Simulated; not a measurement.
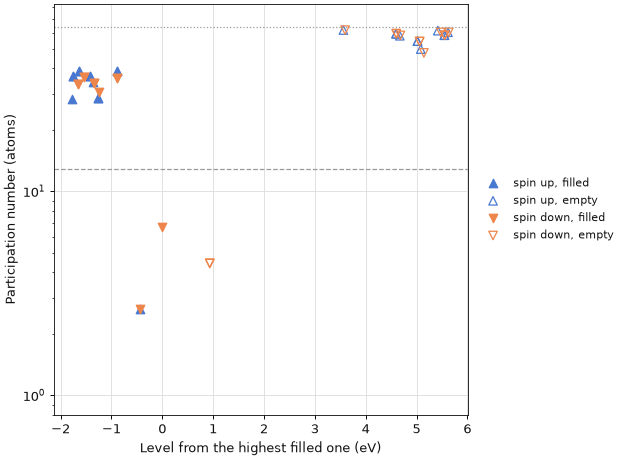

Levels near the gap of a 64-atom cell against the number of atoms over which each spreads (dotted: all atoms; dashed: a fifth of them). Host GaN with K on a site of Ga.

Calculation on Ga₃₁KN₃₂ (defect cell), 64 atoms in the cell; a = 9.00 Å, b = 9.00 Å, c = 9.00 Å, α = 90.00°, β = 90.00°, γ = 90.00°.

DFT, HSE06, PAW, plane waves, one k point, (0.25, 0.25, 0.25), 420 eV cutoff, Fermi-Dirac smearing of 0.01 eV.

**Which of these levels are localised (under the dashed line)?**

5 of the 48 levels shown spread over less than a fifth of the cell: −0.44 eV (spin up, filled, over about 3 atoms, mostly N), −0.43 eV (spin down, filled, over about 3 atoms, mostly N), 0.00 eV (spin down, filled, over about 7 atoms, mostly N), 0.93 eV (spin down, empty, over about 4 atoms, mostly N) and 0.94 eV (spin down, empty, over about 4 atoms, mostly N).

**How far apart are the highest filled and the lowest empty level?**

The lowest empty level lies 0.93 eV above the highest filled one.

One k point in a finite cell, so levels carry errors of tenths of an eV.

Timing: a run of the HSE06 single point behind this (64 atoms in its input) took 28 s on one NVIDIA GB200 GPU, with 8 threads of Arm Neoverse V2. The host was shared, so the time is rough. The program was a development build.
